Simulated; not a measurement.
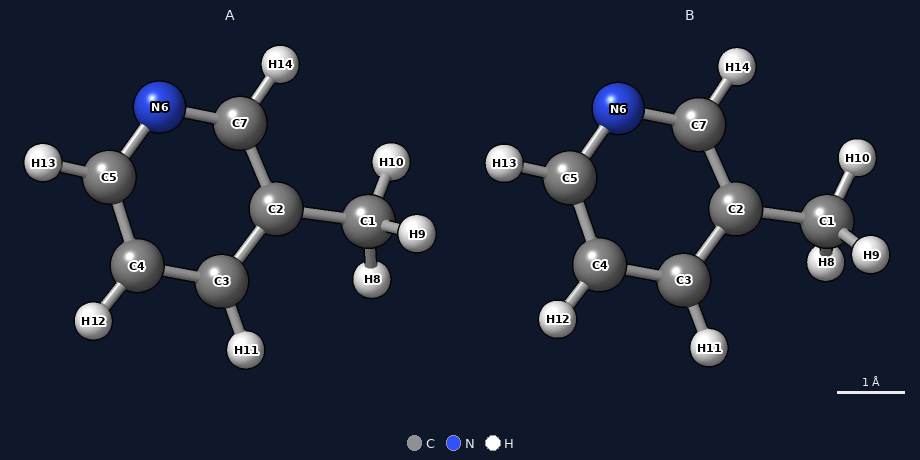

Two geometries of C6H7N, drawn at one scale. One is the start of a relaxation, the other its converged end. A ball-and-stick model, seen at a tilt.

All numbers below come from an electronic-structure code, RKS PBE0-D4/def2-TZVP. Settings: force threshold 0.005 eV/Å; at most 150 steps.

### Which geometry has the lower energy?

Structure B is the relaxed one. The start comes from PBE-D4/def2-SVP. Over 19 accepted moves (22 points after the start) the energy falls by 1.97 kcal/mol. Largest force component: 0.59 eV/Å at the start, 0.0031 eV/Å at the end. The line search rejected the trial steps at points 5, 7, 9 of the run, counted from 0. The largest moves after the best rigid fit, 0.34 Å, are those of H8 and H9. Largest moves by element: H 0.34 Å, N 0.09 Å, C 0.07 Å. Among the contacts that change: C3–C4 1.401 → 1.383 Å, C2–C3 1.408 → 1.390 Å, C4–H12 1.101 → 1.084 Å, C4–C5 1.404 → 1.388 Å. Among other motions, torsion angles change about C1–C2 by about 20°. The run took about 70 s of wall time on a shared GPU.

Hardware: one NVIDIA H100 GPU, with 2 threads of AMD EPYC 7R13. The host and GPU were shared with other jobs. The program was a development build.
